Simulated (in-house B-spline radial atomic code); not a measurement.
Method: scalar-relativistic (spin-free one-electron X2C) TPSSh, spin-polarised, spherical fractional occupations, Fermi nucleus, basis-set limit; computed with an in-house B-spline radial code. The occupation of the 6p shell is varied from At ([Xe] 4f14 5d10 6s2 6p5 (high spin)) to At with charge -0.8 ([Xe] 4f14 5d10 6s2 6p5.8 (6p: 3 up, 2.8 down)), with spherical fractional occupations. Wanted, and plotted below: the total energy less the straight line between the end points.

The curve is convex (below the straight line), with the largest deviation among the points computed, −0.50 eV, at 0.4. Convexity is the mark of the delocalisation error, which puts fractional charges too low; for p, d and f shells the spherical spreading of the fraction adds to it. One end point is itself fractional, so the deviation from the line between whole numbers would be larger. Exact exchange at spherical fractional occupations leaves self-interaction in partly filled shells, which adds to the curvature.

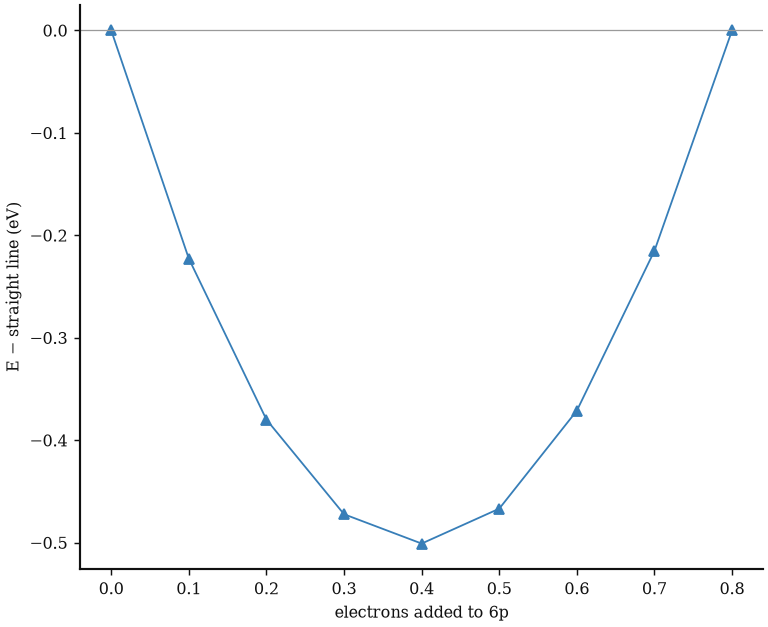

Run times: 9 timed runs behind this needed 0.39 to 0.49 s of wall time each (median 0.39 s), on one thread (processor not recorded).
